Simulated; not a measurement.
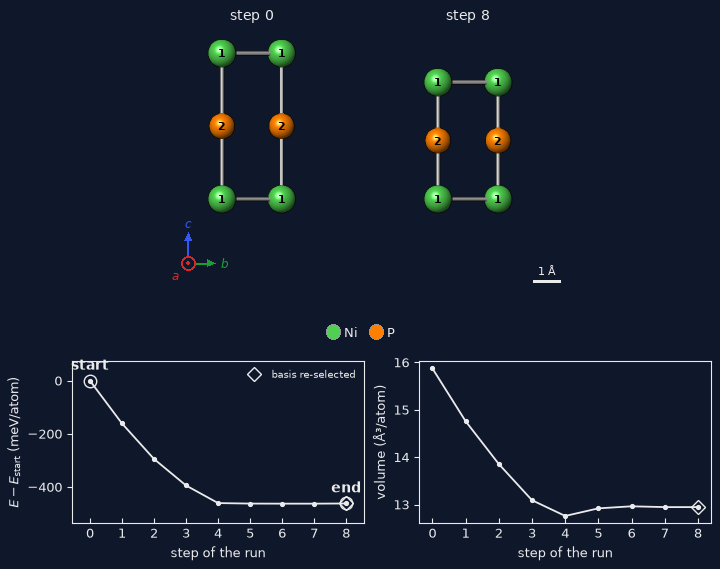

First and last geometry of a relaxation of crystalline NiP (a generated structure, set up in P6/mmm) (coarse preliminary run), with the history of the run. A ball-and-stick model of the cell of the calculation, seen along the a axis.

Method: DFT PBE, scalar-relativistic, plane waves, PAW.

Input
```yaml
crystal:
  lattice:
    - [2.5865392, 0.0, 0.0]
    - [-1.2932696, 2.24000865, 0.0]
    - [0.0, 0.0, 5.47962377]
  atoms:
    - { symbol: Ni, position: [0.0, 0.0, 0.0], spin: 2.0 }
    - { symbol: P, position: [0.0, 0.0, 0.5] }
basis:
  ecutwfc: 420
kpoints:
  mp_grid: { grid: [6, 6, 4] }
hamiltonian:
  xc: pbe
scf:
  occupations: { method: gaussian, width: 0.1 }
  lower_state_search: "off"
output:
  forces: true
  stress: true
  eigenvalues: true
  populations: true
magnetization:
  spin_polarized: true
relax:
  adjacent_minimum: "off"
  f_tol: 0.04
  max_steps: 70
  cell: { stress_tol: 0.4 }
```

Run as
```bash
dft run input.yaml --threads 1 --pin off --max-ram 2560MiB --backend cpu --events-out ev --progress --plain --runs-dir out
```

**What do the curves and the structures tell?**

It converged. No atom moves by more than 0.005 Å relative to the cell. The volume changes by −18.4 %, with a = b 2.587 → 2.610 Å (+0.9 %), c 5.480 → 4.389 Å (−19.9 %). Near-neighbour distances that change, for instance: Ni1–P2 2.740 → 2.195 Å, Ni1–Ni1 2.587 → 2.610 Å. The space group stays P6/mmm (No. 191). Over 7 accepted moves (8 points after the start) the energy falls by 462 meV per atom. All forces vanish by symmetry, so only the cell relaxes. The pressure goes from −16.17 to −0.01 GPa. The SCF was repeated once at an unchanged geometry on a basis and grid sized afresh for the cell, which shifted the energy by 0.7 meV per atom at most. The program noted that the starting moments weren't kept. The run may lie on a higher electronic state than the lowest, so the end point isn't shown to be the ground-state structure.

Limits of the set-up: the k-point mesh is coarse for a cell with partly filled bands.

The PBE cell relaxation behind this (2 atoms in its input) needed 27 s on one thread of Arm Neoverse V1, with a peak memory of 0.24 GiB. The host was shared, so the time is rough. The program was a development build.
